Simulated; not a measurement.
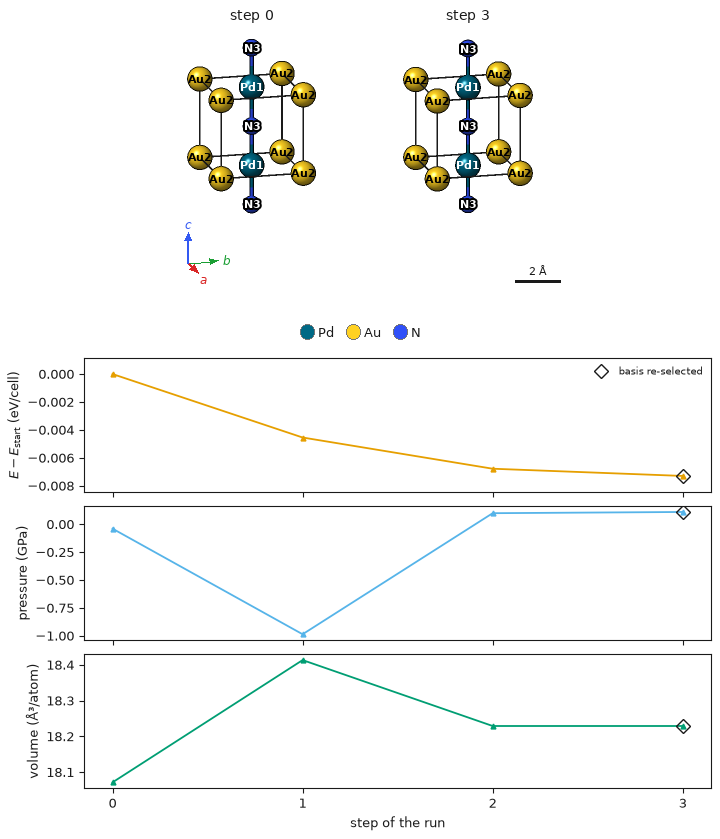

First and last geometry of a relaxation of solid PdAuN (a generated structure, set up in P4/mmm) (coarse preliminary run), with the history of the run. The picture is a ball-and-stick view of the cell of the calculation, seen slightly off an axis.

All numbers below come from DFT PBE, scalar-relativistic, plane waves, PAW. Settings: plane-wave cutoff 420 eV; k-point mesh 4 × 4 × 6; occupations gaussian; smearing width 0.1 eV; no spin polarisation; cell and atoms relaxed; force threshold 0.04 eV/Å; at most 70 steps.

### Did the run converge, and what did it change?

It converged. No atom moves by more than 0.005 Å relative to the cell. Cell: a = b 3.842 → 3.871 Å (+0.8 %), c 3.674 → 3.649 Å (−0.7 %). Volume +0.9 %. Some distances before and after: Pd1–Au2 2.716 → 2.737 Å, Pd1–N3 1.837 → 1.825 Å. The space group stays P4/mmm (No. 123). Over 2 accepted moves (3 points after the start) the energy falls by 7.3 meV per cell of the calculation. All forces vanish by symmetry, so only the cell relaxes. The pressure goes from −0.04 to 0.11 GPa. The SCF was repeated once at an unchanged geometry on a basis and grid sized afresh for the cell, which shifted the energy by 0.5 meV per cell of the calculation at most.

Limits of the set-up: the k-point mesh is coarse for a cell with partly filled bands.

The PBE cell relaxation behind this (3 atoms in its input) took 8.2 s of wall time on one thread of Intel Xeon Platinum 8259CL (Skylake/Cascade Lake), with a peak memory of 0.41 GiB. The command was `dft run input.yaml --threads 1 --pin off --max-ram 2048MiB --backend cpu --events-out ev --progress --plain --runs-dir out`. The host was shared, and the program was a development build.
